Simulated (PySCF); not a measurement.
# C4H14F2Si3: what the fields show

Input

```
{"job": {"kind": "nmr", "xc": "PBE0", "basis": "pcSseg-1"}, "charge": 0, "multiplicity": 1}
C      0.340343    -2.419593    -0.351223
Si    -0.297051    -0.647511    -0.059711
C     -2.226118    -0.721474    -0.083095
F     -2.744630     0.522595     0.237000
C      0.226468     0.005760     1.649098
Si     2.061967     0.461682     1.834315
C      0.259113     0.507973    -1.466170
Si    -0.518859     2.237659    -1.467443
F      0.295356     3.101363    -2.569559
H     -0.007282    -2.823174    -1.297580
H      0.014228    -3.096833     0.432265
H      1.425145    -2.438697    -0.366460
H     -2.636688    -1.417862     0.651303
H     -2.634355    -0.975785    -1.063157
H     -0.025454    -0.740003     2.403781
H     -0.373634     0.884405     1.884747
H      2.893623    -0.677049     1.430996
H      2.382467     1.619366     0.998424
H      2.347027     0.782487     3.236682
H      1.342522     0.616818    -1.412134
H      0.053527     0.032219    -2.426098
H     -0.297498     2.959122    -0.223648
H     -1.884970     2.253515    -1.962256
```

Command:

```sh
OMP_NUM_THREADS=1 python probes_run.py task.json out
```

Geometry: GFN2-xTB.

All numbers below come from PBE0/pcSseg-1, SCF density, gas phase, non-relativistic in PySCF 2.14.0.

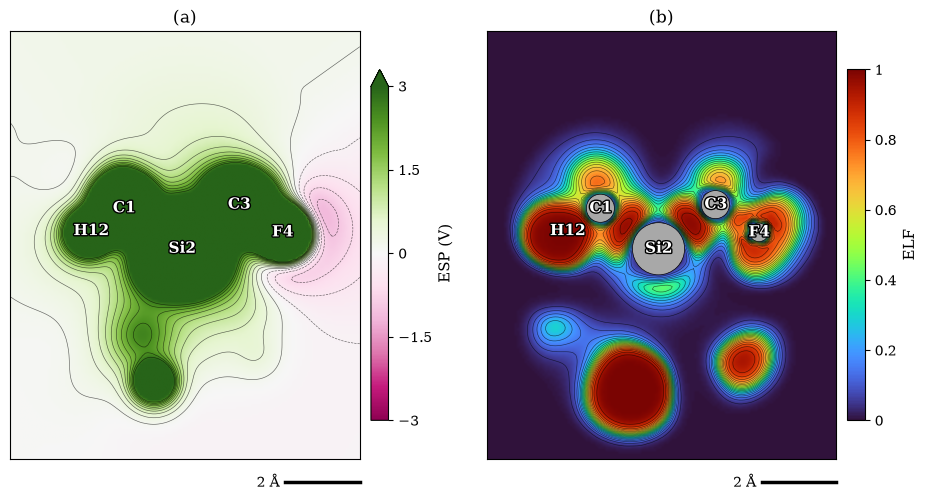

Figure 1. (a) molecular electrostatic potential; (b) electron localisation function on the plane of atoms Si2, C3 and F4. Grey discs cover the atomic cores in the ELF map.

What do the fields say about this system?

Answer. Atoms in the plane: C, Si, F and H.
C–F (1.39 Å): the ELF peaks at about 0.85 between the atoms; a shared but strongly polarised pair.
C–Si (1.91 Å): the ELF peaks at about 0.95 between the atoms; a shared electron pair.
C–H (1.09 Å): the ELF climbs to about 1 towards the hydrogen, as it does in any bond to H (a covalent bond by its length).
The ELF also peaks beside F4, away from the bonds: lone-pair regions.
In this plane, outside the dense part of the molecule, the potential is most negative (−1.1 V) near F4.

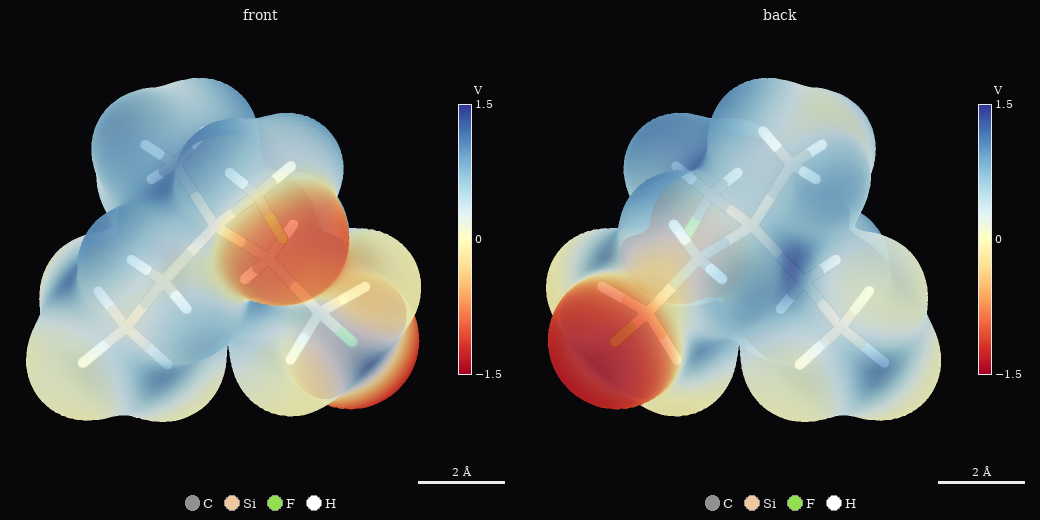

Figure 2. The molecular electrostatic potential painted on the density surface at 0.002 e/bohr³, seen from the front and from behind; the colour scale runs from red (negative) to blue (positive).

Describe the electrostatic potential map.

Answer. The most negative region (about −1.3 V) lies over F9, the most positive (about +1.2 V) over Si2 and Si6.

Cost: the PBE0/pcSseg-1 NMR shielding run behind this (23 atoms in its input) took 2.2 min of wall time on one thread of Arm Neoverse N1, with a peak memory of 1.2 GiB. The host was shared, so the time is rough.
